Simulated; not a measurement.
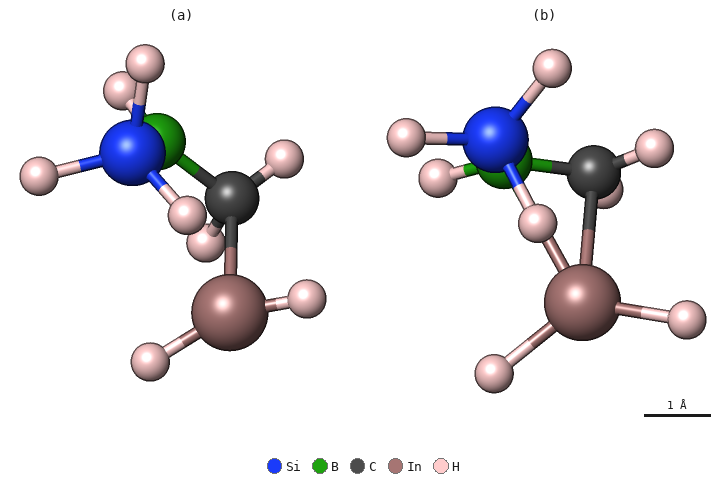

The structure of CH₈BInSi (coarse preliminary run) before (left) and after (right) a relaxation, at one scale.

Style: ball-and-stick. Shown from a free direction.

The start comes from a force field.

Level of theory: RKS PBE-D4/def2-SVP. Settings: force threshold 0.03 eV/Å; at most 200 steps.

Question: Summarise the run.

Answer: After 16 accepted moves (17 points after the start) the energy has fallen by 147.3 kcal/mol. Largest force component: 16 eV/Å at the start, 0.022 eV/Å at the end. The line search rejected the trial step at point 15 of the run, counted from 0. An H atom moves most after the best rigid fit: 1.53 Å. By element the largest moves are H 1.53 Å, B 0.42 Å, C 0.42 Å, In 0.23 Å, Si 0.20 Å. Among the contacts that change: H–In 1.220 → 1.732 Å, B–In 2.898 → 2.581 Å, H–In 1.429 → 1.730 Å, C–In 2.134 → 2.381 Å. Bond angles that change, for instance: In–C–H 132.3° → 95.5°, H–In–H 154.3° → 128.8°, In–C–H 84.7° → 110.0°. Among other motions, groups turn about C–In by about 25°. The run took 33 s on 4 threads of Intel Xeon Platinum 8259CL @ 2.50GHz, on a shared host.
